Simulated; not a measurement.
# Is the response still linear at 0.35 V/Å? Hf2CS2 MXene under blue phosphorene, AB

The dipole of a slab grows in proportion to a weak field along its normal. Does the weak-field slope carry to a strong field?

**Method.** Plane waves with PAW datasets (the program's set soft_2), PBE-D4; atoms held at their relaxed places, 18 Å of vacuum, dipole correction, cell area 9.88 Å², 18×18 k-points, smearing 0.02585 eV. Without field the slab has no gap over 0.05 eV.

```tsv
run	field (V/Å)	dipole (e·Å)
run 1	−0.10	−0.01814
run 2	0.00	0.04611
run 3	0.10	0.11034
run 4	0.35	?
```

Q: Estimate the withheld value from the rows shown.

A least-squares line through the 3 rows shown has slope 0.642400 and intercept 0.046103; no row lies more than 0.00001 e·Å off it. A perfect conductor with that slope would be 180.95 × 0.64240 / 9.88 = 11.77 Å thick. At 0.35 it gives 0.642400 × 0.35 + 0.046103 = 0.27094 e·Å, beyond the rows fitted. Rounding and scatter of the rows alone allow about ±0.00002 e·Å there.

The run itself gives 0.27094 e·Å: a miss of 0.00000 e·Å. That is under 1 % of the induced dipole, so the response is still linear.

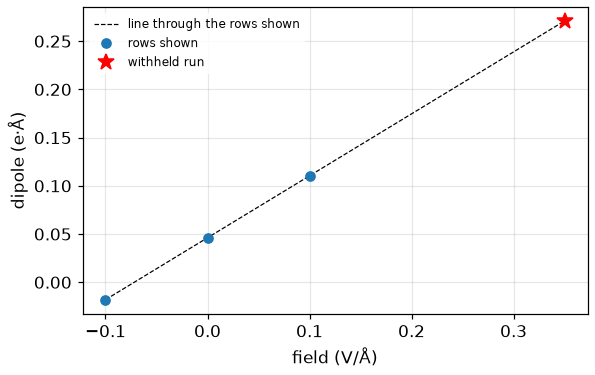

The fit and the withheld run.

**Limits.** Ions are held, so this is the electronic response. Of the series that stay linear within 1 %, this collection keeps about one in seven, and it keeps all that bend. With a small gap or none the response hangs on mesh and smearing, which were not varied here. Spin-orbit coupling is left out, which changes the bands of elements this heavy.

Wall times in the study that this comes from, which may hold more runs than are used here (Hf2P2CS2, 7 atoms), all on 4 threads of Arm Neoverse V1, shared host:

| run | level | k-mesh | cutoff | runs | wall time |
| --- | --- | --- | --- | --- | --- |
| cell relaxation | PBE-D4 | 12×12×1 | 420 eV | 1 | 2.8 min |
| SCF, bands and DOS | PBE-D4 | 18×18×1 | 420 eV | 2 | 38 to 41 s each |
| SCF and bands | PBE-D4 | 18×18×1 | 420 eV | 4 | 27 s each |
| relaxation of atoms | PBE-D4 | 12×12×1 | 420 eV | 2 | 24 to 28 s each |
| SCF | LDA | 6×6×1 | 420 eV | 2 | 4.3 s each |
| SCF | PBE | 6×6×1 | 420 eV | 2 | 3.8 to 4 s each |
| SCF | r2SCAN | 6×6×1 | 500 eV | 2 | 8.8 to 8.9 s each |
| SCF | HSE06 | 6×6×1 | 420 eV | 2 | 51 to 52 s each |

[Logs are printed without paths, hosts, clocks, repeated set-up lines and the standing remarks that a program may print on its own settings, such as how far it seeks lower states.]
